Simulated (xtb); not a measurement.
# triplet C4H6B+: a chain of runs

Aim: a geometry optimisation (triplet C4H6B+, GFN1-xTB), then vibrational wavenumbers (triplet C4H6B+, GFN1-xTB) of C4H6B. 

The calculation is run with xtb 6.7.1.

1 further run of the same task is left out (set aside as unsound or not needed).

### Step 1. Starting point

C4H6B+ has 11 atoms, charge +1, and is taken as a triplet. As SMILES of the parent species, `BC[c+]1cc1`. The shape is that of a GFN2-xTB optimisation. This is one conformer, not always the lowest. That shape belongs to the parent species and isn't relaxed for this state. The run starts from this shape.

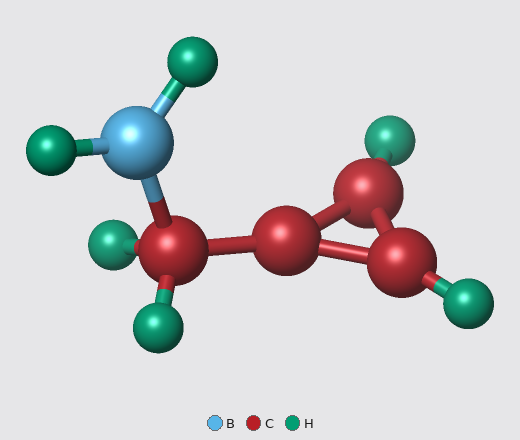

The structure, seen from a chosen angle (boron blue, carbon red, hydrogen teal).

### Step 2. A geometry optimisation at GFN1-xTB (ALPB benzaldehyde, reference state reference) (run 1)

File .CHRG:

```
1
```

File .UHF:

```
2
```

File mol.xyz:

```xyz
11
start
B     -1.734280     0.239750     0.518020
C     -0.264540    -0.255030     0.946730
C      0.649460    -0.108470    -0.118870
C      1.624950     0.631570    -0.799960
C      1.169870    -0.522060    -1.352290
H     -2.507490     0.340400     1.378750
H     -1.996490     0.456020    -0.594700
H     -0.457390    -1.308200     1.180800
H      0.052030     0.271420     1.847880
H      2.267410     1.482560    -0.853510
H      1.196490    -1.227960    -2.152850
```

Command:

```sh
$ xtb mol.xyz --gfn 1 --alpb benzaldehyde reference --opt tight | tee out.txt
```

Log:

```text
* xtb version 6.7.1
[...]
      * Solvation model:               ALPB
        Solvent                        benzaldehyde
[...]
        Solvent mass                       1.0612E+02 g/mol
[...]
          :  # basis functions                  32          :
[...]
          :  # electrons                        24          :
[...]
          :  Hamiltonian                  GFN1-xTB          :
[...]
          :  net charge                          1          :
          :  unpaired electrons                  2          :
[...]
   *** convergence criteria satisfied after 25 iterations ***
[...]
   *** GEOMETRY OPTIMIZATION CONVERGED AFTER 34 ITERATIONS ***
[...]
   *** convergence criteria satisfied after 3 iterations ***
[...]
         ::                     SUMMARY                     ::
         :::::::::::::::::::::::::::::::::::::::::::::::::::::
         :: total energy             -12.441407702539 Eh    ::
         :: total w/o Gsasa/hb       -12.433451941965 Eh    ::
         :: gradient norm              0.000421197672 Eh/a0 ::
         :: HOMO-LUMO gap              2.808678653886 eV    ::
         ::.................................................::
         :: SCC energy               -12.657291709342 Eh    ::
         :: -> electrostatic           0.114799201809 Eh    ::
         :: -> Gsolv                  -0.076963690245 Eh    ::
         ::    -> Gelec               -0.069007929671 Eh    ::
         ::    -> Gsasa               -0.012102407720 Eh    ::
         ::    -> Ghb                 -0.001001708300 Eh    ::
         ::    -> Gshift               0.005148355446 Eh    ::
         :: repulsion energy           0.219208717996 Eh    ::
         :: dispersion energy         -0.003324711193 Eh    ::
         :: halogen bond corr.         0.000000000000 Eh    ::
[...]
        13        1.0000           -0.4624727             -12.5845 (HOMO)
        14                         -0.3592556              -9.7758 (LUMO)
[...]
     #   Z sym  total        # sym  WBO       # sym  WBO       # sym  WBO
 ---------------------------------------------------------------------------
     1   5 B    3.262 --     7 H    0.940     6 H    0.775     2 C    0.745
                             3 C    0.674
     2   6 C    3.781 --     9 H    0.964     8 H    0.944     3 C    0.883
                             1 B    0.745     6 H    0.125
     3   6 C    3.843 --     5 C    1.134     4 C    1.107     2 C    0.883
                             1 B    0.674
     4   6 C    3.851 --     5 C    1.628     3 C    1.107    10 H    0.953
     5   6 C    3.848 --     4 C    1.628     3 C    1.134    11 H    0.953
     6   1 H    0.964 --     1 B    0.775     2 C    0.125
     7   1 H    0.998 --     1 B    0.940
     8   1 H    0.988 --     2 C    0.944
     9   1 H    0.992 --     2 C    0.964
    10   1 H    0.977 --     4 C    0.953
[...]
          | TOTAL ENERGY              -12.441407702539 Eh   |
          | GRADIENT NORM               0.000421197672 Eh/α |
          | HOMO-LUMO GAP               2.808678653886 eV   |
           -------------------------------------------------
[...]
```

Standard error:

```text
normal termination of xtb
```

It took 0.2 s on 1 thread of Intel Xeon 6975P-C (Granite Rapids), shared host.

Steps, from the record of the run:

```csv
step,energy from the first frame kept (eV)
0,0.0000
2,-0.3117
4,-0.4738
6,-0.6934
8,-0.8643
10,-0.9577
12,-1.0245
14,-1.1645
16,-1.3307
18,-1.5333
20,-1.6497
22,-1.7614
24,-1.7807
26,-1.7891
28,-1.7945
30,-1.7957
32,-1.7960
33,-1.7960
```

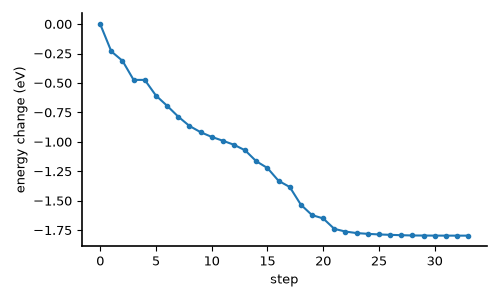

Energy along the run.

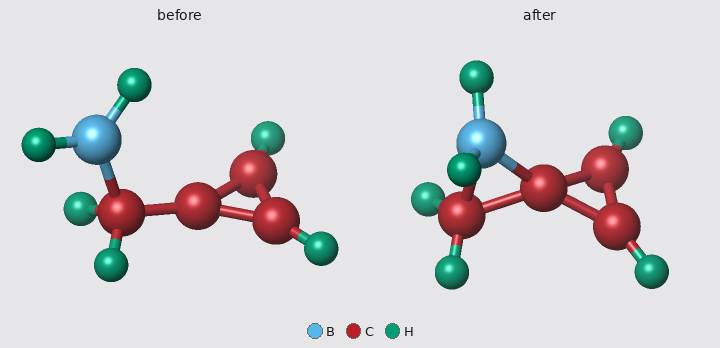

Before and after, at one scale.

After the run. Bond lengths: B1–C2 1.648 Å, B1–C3 1.637 Å, C2–C3 1.514 Å, C3–C4 1.444 Å, C3–C5 1.439 Å, C4–C5 1.342 Å, B1–H6 1.198 Å, B1–H7 1.175 Å, C2–H8 1.087 Å, C2–H9 1.082 Å, C4–H10 1.072 Å, C5–H11 1.072 Å. Some angles: B1–C2–C3 62.2°, C2–B1–C3 54.9°, B1–C3–C2 62.9°, B1–C3–C4 145.6°, B1–C3–C5 138.3°, C2–C3–C4 133.8°, C2–C3–C5 138.2°, C4–C3–C5 55.5°, C3–C4–C5 62.1°, C3–C5–C4 62.4°.

### Step 3. Multiplicity 3: vibrational wavenumbers at GFN1-xTB (ALPB benzaldehyde, reference state reference) (run 2)

File start.xyz:

```xyz
11

B     -1.36013     0.38304     0.18184
C     -0.34488    -0.55723     1.07742
C      0.19955     0.05816    -0.19463
C      1.47669     0.61910    -0.56667
C      0.96552    -0.35009    -1.34202
H     -1.61159     1.26834     0.94912
H     -2.13917     0.05590    -0.63486
H     -0.59228    -1.61553     1.06803
H      0.10246    -0.18821     1.99067
H      2.26842     1.29695    -0.31593
H      1.03544    -0.97044    -2.21297
```

Command:

```sh
$ xtb start.xyz --gfn1 --hess --alpb benzaldehyde reference --chrg 1 -u 2 | tee start.out
```

Log, cut to the lines that bear on the results:

```text
* xtb version 6.7.1
[...]
[WARNING] Please study the warnings concerning your input carefully
-1- prog_main_parseArguments: The use of '--gfn1' is discouraged, please use '--gfn 1' next time
########################################################################
[...]
      * Solvation model:               ALPB
        Solvent                        benzaldehyde
[...]
        Solvent mass                       1.0612E+02 g/mol
[...]
          :  # basis functions                  32          :
[...]
          :  # electrons                        24          :
[...]
          :  Hamiltonian                  GFN1-xTB          :
[...]
          :  net charge                          1          :
          :  unpaired electrons                  2          :
[...]
   *** convergence criteria satisfied after 10 iterations ***
[...]
         ::                     SUMMARY                     ::
         :::::::::::::::::::::::::::::::::::::::::::::::::::::
         :: total energy             -12.441407703293 Eh    ::
         :: total w/o Gsasa/hb       -12.433451946561 Eh    ::
         :: gradient norm              0.000416851873 Eh/a0 ::
         :: HOMO-LUMO gap              2.808667292627 eV    ::
         ::.................................................::
         :: SCC energy               -12.657290619399 Eh    ::
         :: -> electrostatic           0.114799472965 Eh    ::
         :: -> Gsolv                  -0.076963688960 Eh    ::
         ::    -> Gelec               -0.069007932227 Eh    ::
         ::    -> Gsasa               -0.012102409508 Eh    ::
         ::    -> Ghb                 -0.001001702670 Eh    ::
         ::    -> Gshift               0.005148355446 Eh    ::
         :: repulsion energy           0.219207627595 Eh    ::
         :: dispersion energy         -0.003324711489 Eh    ::
         :: halogen bond corr.         0.000000000000 Eh    ::
[...]
        13        1.0000           -0.4624729             -12.5845 (HOMO)
        14                         -0.3592560              -9.7759 (LUMO)
[...]
          | TOTAL ENERGY              -12.441407701703 Eh   |
          | TOTAL ENTHALPY            -12.356417354939 Eh   |
          | TOTAL FREE ENERGY         -12.391262882366 Eh   |
          | GRADIENT NORM               0.000416748650 Eh/α |
[...]
```

Standard error:

```text
normal termination of xtb
```

Run time: 0.34 s. Hardware: 1 thread of Intel Xeon 6975P-C (Granite Rapids), shared host.

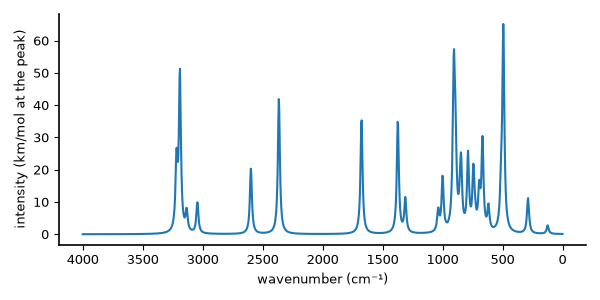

Harmonic infrared spectrum, unscaled, lines broadened by 10 cm⁻¹.

### Step 4. Summary of results

| quantity | value |
| --- | --- |
| run 1, GFN1-xTB: total energy at the end | -12.44141 Eh |
| run 1, GFN1-xTB: HOMO energy (partly filled) | -12.58 eV |
| run 1, GFN1-xTB: LUMO energy | -9.78 eV |
| run 1, GFN1-xTB: dispersion energy | -8.73 kJ/mol |
| run 1, GFN1-xTB: solvent term in the energy | -202.1 kJ/mol |
| multiplicity 3: total energy | -12.44141 Eh |
| multiplicity 3: HOMO energy (partly filled) | -12.58 eV |
| multiplicity 3: LUMO energy | -9.78 eV |
| multiplicity 3: dispersion energy | -8.73 kJ/mol |
| multiplicity 3: solvent term in the energy | -202.1 kJ/mol |
| multiplicity 3: lowest harmonic wavenumber | 124 cm⁻¹ |
| multiplicity 3: highest harmonic wavenumber | 3218 cm⁻¹ |
| multiplicity 3: zero-point energy | 205.2 kJ/mol |

**Reading.** The optimisation (run 1, GFN1-xTB) took 34 steps and changed the energy by -1.796 eV. Bonds broke or formed on the way. Mulliken charges (run 1, GFN1-xTB) run from -0.00 on H7 to +0.19 on B1. All 27 modes (multiplicity 3) are real, so the shape is a minimum at this level. Mulliken charges (multiplicity 3) run from -0.00 on H7 to +0.19 on B1.
